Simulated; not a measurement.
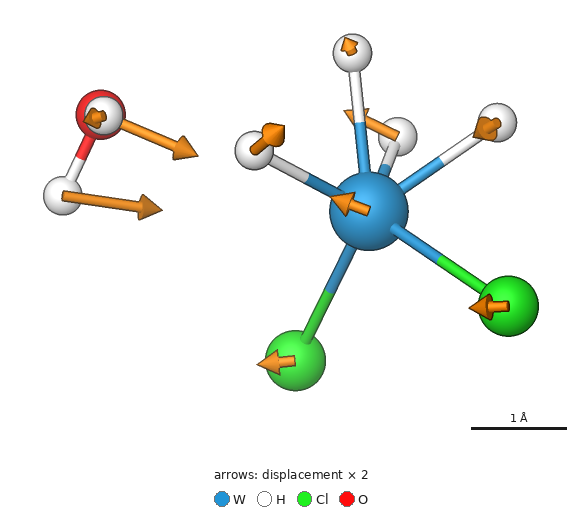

This is a relaxation of WH$_{6}$OCl$_{2}$. The starting structure is drawn; orange arrows show the displacements, 2 times their true length. The two geometries are superimposed by the best rigid fit.

The picture is a ball-and-stick view, seen at a tilt.

The run was meant to prepare an end point of a later path (reaction) calculation, from a guessed geometry; whether the relaxed structure still is that end point isn't judged here.

All numbers below come from RKS PBE0-D4/def2-SVP.

Input file:
```yaml
crystal:
  periodic: [false, false, false]
  atoms:
    - { symbol: W, position_ang: [-0.169908, -0.495176, 0.014189] }
    - { symbol: H, position_ang: [-0.140007, 0.086891, 1.622432] }
    - { symbol: H, position_ang: [1.241064, -0.332073, -0.830963] }
    - { symbol: H, position_ang: [0.784044, 0.848495, 0.306066] }
    - { symbol: Cl, position_ang: [-2.2736, -0.662342, -0.87592] }
    - { symbol: Cl, position_ang: [0.717817, -2.576271, 0.15559] }
    - { symbol: H, position_ang: [-0.041843, 0.608556, -1.218593] }
    - { symbol: O, position_ang: [-1.719734, 1.986364, 1.110682] }
    - { symbol: H, position_ang: [-2.616745, 1.625263, 1.074305] }
    - { symbol: H, position_ang: [-1.310988, 1.518993, 1.874013] }
basis:
  gaussian: { orbitals: def2-SVP }
hamiltonian:
  xc: pbe0
  dispersion: d4
relax:
  f_tol: 0.03
  max_steps: 50
```

Command:
```bash
dft run input.yaml --threads 2 --pin off --max-ram 3072MiB --backend cpu --events-out ev --progress --plain --runs-dir out
```

Q: What did the optimiser do to the structure, and how much energy did it gain?

A: The atom that moves furthest after the best rigid fit is O8 (0.59 Å). By element the largest moves are O 0.59 Å, H 0.55 Å, W 0.23 Å, Cl 0.22 Å. Some distances before and after: W1–O8 3.124 → 2.312 Å, W1–H9 3.407 → 2.758 Å, W1–H10 2.969 → 2.839 Å, W1–Cl5 2.290 → 2.345 Å. New bonds form, among them: W1–O8 (3.12 → 2.31 Å). Bond angles that change, for instance: H2–W1–Cl5 114.0° → 127.2°, H2–W1–Cl6 104.3° → 93.0°, H4–W1–Cl5 130.5° → 137.6°. The energy falls by 13.5 kcal/mol in 11 geometry steps. Largest force component: 0.78 eV/Å at the start, 0.02 eV/Å at the end. Cost: 41 s on 2 threads of AMD EPYC 7B13 (Zen 3), with other jobs on the host, peak memory 0.29 GiB.
